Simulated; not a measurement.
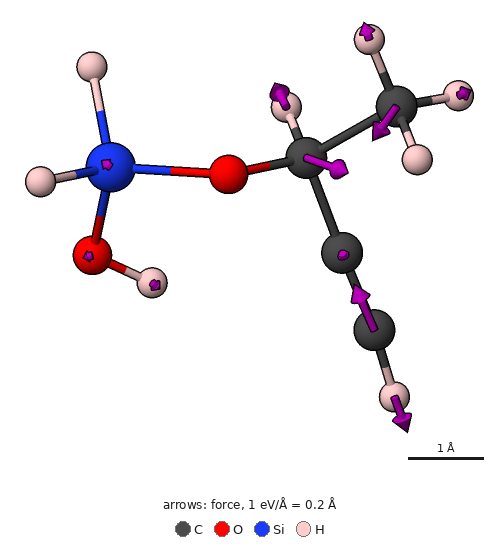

Starting geometry of C₄H₈O₂Si with the computed forces as purple arrows. The picture is a ball-and-stick view, seen at a tilt.

The run was meant to prepare an end point of a later path (torsion) calculation, from a guessed geometry; whether the relaxed structure still is that end point isn't judged here.

Level of theory: RKS B3LYP-D4/def2-SVP. Set-up: no spin polarisation; force threshold 0.015 eV/Å; at most 40 steps.

**Is this structure relaxed? If not, where do the atoms go?**

It isn't relaxed: the largest force vector, on a C atom, is 4.65 eV/Å. The final displacements have little in common with the starting forces (cosine between the two patterns 0.04). The largest move after the best rigid fit is that of an H atom, 1.08 Å. Largest moves by element: H 1.08 Å, O 0.92 Å, C 0.57 Å, Si 0.20 Å. Among the contacts that change: C–C 1.634 → 1.527 Å, C–H 1.035 → 1.109 Å, C–H 1.015 → 1.074 Å, C–H 1.062 → 1.100 Å. Bond angles that change, for instance: C–O–Si 119.1° → 125.0°, C–C–H 111.9° → 106.9°, H–C–H 113.9° → 109.2°. Among other motions, groups turn about C–O by about 35°, O–Si by about 35°. The energy falls by 11.6 kcal/mol in 17 accepted moves (19 points after the start). Largest force component: 3.3 eV/Å at the start, 0.012 eV/Å at the end. The line search rejected the trial steps at points 10, 12 of the run, counted from 0. The run took 89 s on 2 threads of Arm Neoverse V2 (shared host), peak memory 0.41 GiB.
